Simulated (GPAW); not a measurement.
# CO in line between two carbon chains: one junction, four ways to compute it

The conductance of CO in line between two carbon chains at zero bias, for electrons of each energy, on one geometry (GPAW), by PBE and DZP basis; PBE and SZP basis; PBE and SZ basis; LDA and DZP basis. SZ, SZP and DZP are atomic-orbital bases of growing size. The atoms stand where they were built, without relaxation. Both spins are treated alike.

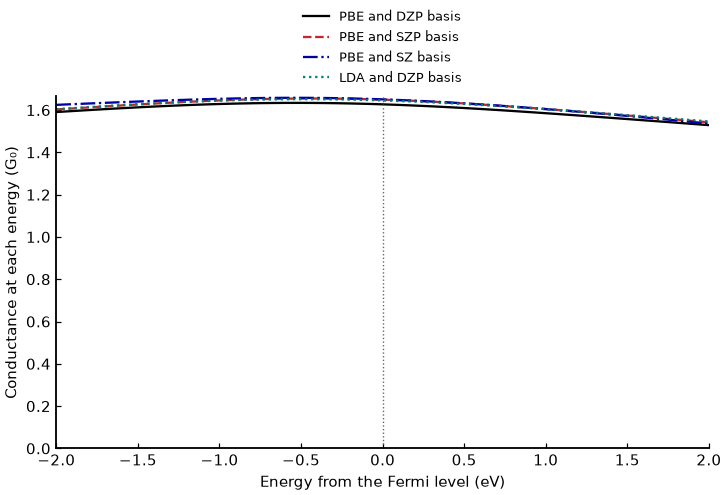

| run | conductance at the Fermi level (G₀ = 2e²/h) |
| --- | --- |
| PBE and DZP basis | 1.63 |
| PBE and SZP basis | 1.65 |
| PBE and SZ basis | 1.65 |
| LDA and DZP basis | 1.65 |

At the Fermi level the conductances lie within 2 % of each other. Over the whole window the curves differ from the first one by 0.02, 0.02 and 0.02 (root mean square). The largest difference from the first one anywhere in the window is 0.034 G₀.

Measured cost of this study's runs, whether or not they are used above (GPAW, transmission, C13O, 14 atoms, k-mesh 1×1×4, transverse mesh 1×1), all on 1 thread of Arm Neoverse N1, shared host:

| level | basis | wall time |
| --- | --- | --- |
| PBE, LCAO | dzp | 55 s |
| PBE, LCAO | szp(dzp) | 45 s |
| PBE, LCAO | sz(dzp) | 31 s |
| LDA, LCAO | dzp | 49 s |
